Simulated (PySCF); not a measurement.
Run report: Cl, atomic calculation

Cl, configuration 1s2 2s2 2p6 3s2 3p5, multiplicity 2. Computed at this level: unrestricted HF, ANO-RCC-VTZP, spin-free X2C-1e, Gaussian nucleus (PySCF).

## Input
```python
from pyscf import gto, scf, dft, mp, cc
import basis_set_exchange as bse
mol = gto.M(atom="Cl 0 0 0", charge=0, spin=1, symmetry="D2h",
            basis=gto.basis.parse(bse.get_basis("ANO-RCC-VTZP", elements=["Cl"], fmt="nwchem")),
            nucmod="G")
mf = scf.UHF(mol).sfx2c1e()
mf.irrep_nelec = {'Ag': (3, 3), 'B1u': (2, 2), 'B2u': (2, 2), 'B3u': (2, 1)}
mf.kernel()
```

The script is an equivalent of what the driver set up; the driver started from orbitals of its own, so the log can be shorter than this script's would be, and it computed the properties (radii, ⟨L²⟩, response) afterwards. It held the occupations shell by shell, which the script's counts by irreducible representation don't always enforce.

Hardware: 1 CPU thread, shared host.

## Output (extracts)
```
damping factor = 0
level_shift factor = 0
DIIS = <class 'pyscf.scf.diis.CDIIS'>
diis_start_cycle = 1
diis_space = 10
diis_damp = 0
SCF conv_tol = 1e-09
SCF conv_tol_grad = None
number electrons alpha = 9  beta = 8
cycle= 1 E= -460.896402919752  delta_E= -0.00587  |g|= 0.033  |ddm|= 0.0671
cycle= 2 E= -460.897165936411  delta_E= -0.000763  |g|= 0.0127  |ddm|= 0.0245
cycle= 3 E= -460.897305955888  delta_E= -0.00014  |g|= 0.001  |ddm|= 0.0157
cycle= 4 E= -460.897307475816  delta_E= -1.52e-06  |g|= 0.00032  |ddm|= 0.00187
cycle= 5 E= -460.897307641633  delta_E= -1.66e-07  |g|= 8.99e-05  |ddm|= 0.000689
cycle= 6 E= -460.897307652857  delta_E= -1.12e-08  |g|= 2.37e-05  |ddm|= 0.00018
cycle= 7 E= -460.897307653646  delta_E= -7.89e-10  |g|= 2.29e-06  |ddm|= 4.96e-05
converged SCF energy = -460.897307653646  <S^2> = 0.76014938  2S+1 = 2.0101238
```

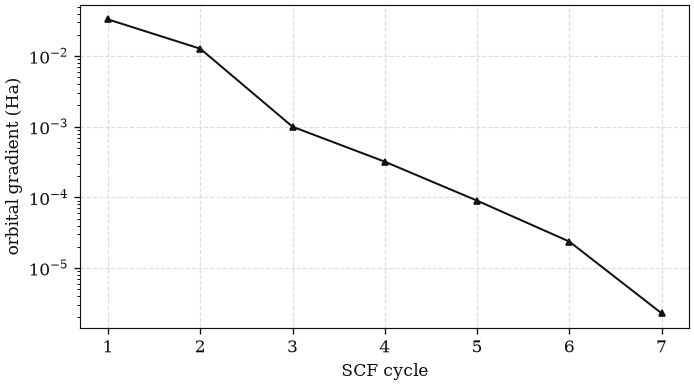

*Convergence: orbital gradient against the SCF cycle.*

The residual falls at every step. It goes from 0.033 to 2.3×10⁻⁶ in 7 steps.

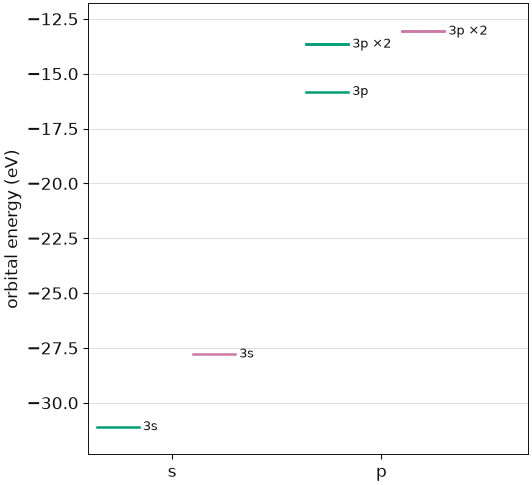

*Orbital energies of the mean field, from the top down to −31.1 eV, by angular momentum, α spin at the left of each column and β at the right; ×n counts the orbitals under one label.*

The highest filled orbital is 3p β at −13.1 eV, the lowest empty one p β at −1.07 eV.

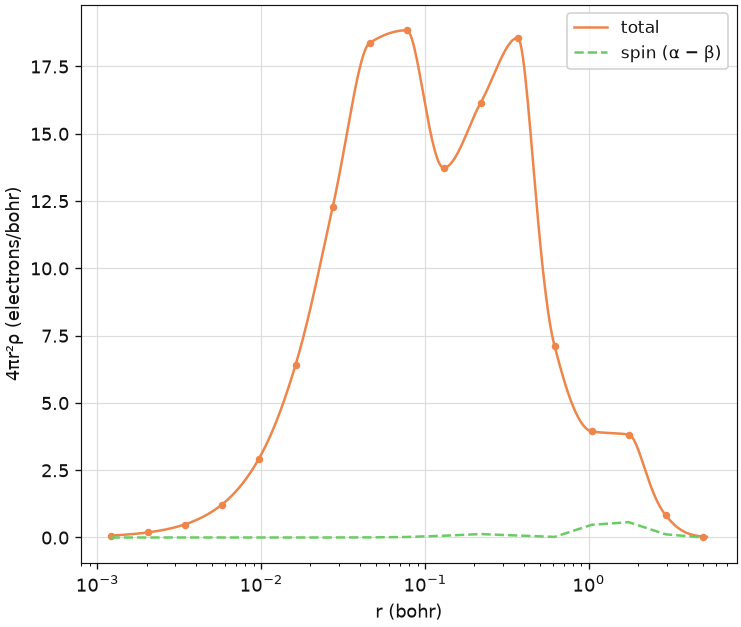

*Spherically averaged radial density 4πr²ρ of the mean field and its spin part; markers are the stored points, which are sparse, and the line is a monotone interpolation between them.*

The largest stored value is 18.8 electrons/bohr at r = 0.077 bohr. Root-mean-square radii of the shells: 1s 0.105, 2p 0.451, 2s 0.479, 3s 1.67, 3p 2.02 bohr.

## Key numbers

- outcome: converged
- total energy: −460.897308 hartree
- ⟨S²⟩: 0.760
- ⟨L²⟩: 2.04
- SCF iterations: 7
- CPU time: 3.8 s (integrals apart)
